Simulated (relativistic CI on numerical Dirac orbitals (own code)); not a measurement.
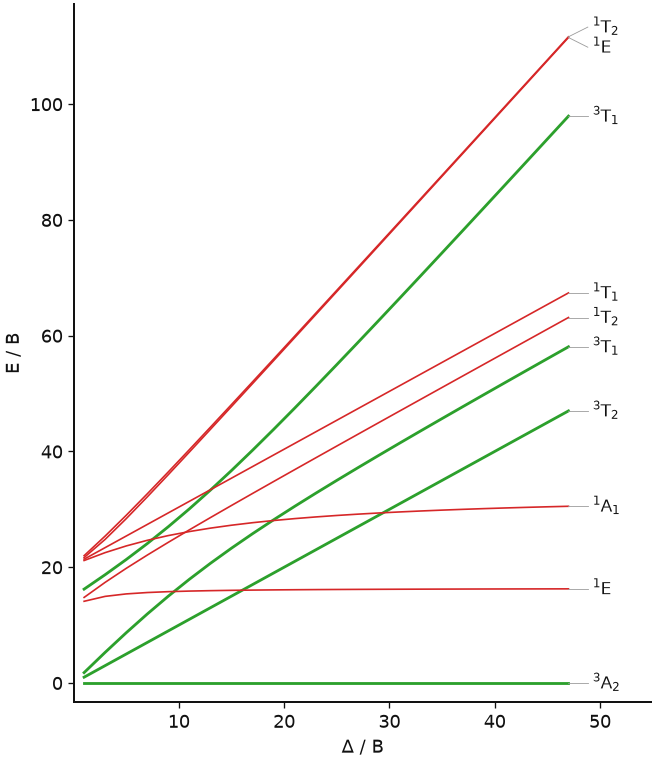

Energies of the terms of d⁸ in an octahedral field as Δ is swept, with B = 880 cm⁻¹, C = 3,690 cm⁻¹. Parametric ligand-field model of a d shell (Racah B and C, crystal field, no spin-orbit coupling), computed by exact diagonalisation. Parity subscripts are left off.

### Where does the ground state change, and which bands are spin-allowed?

The ground term is ³A₂ over the whole range. At Δ/B = 43.0 the lowest spin-allowed transitions from ³A₂ go to ³T₂ at 37,800 cm⁻¹ (264 nm), ³T₁ at 47,500 cm⁻¹ (211 nm) and ³T₁ at 79,200 cm⁻¹ (126 nm).
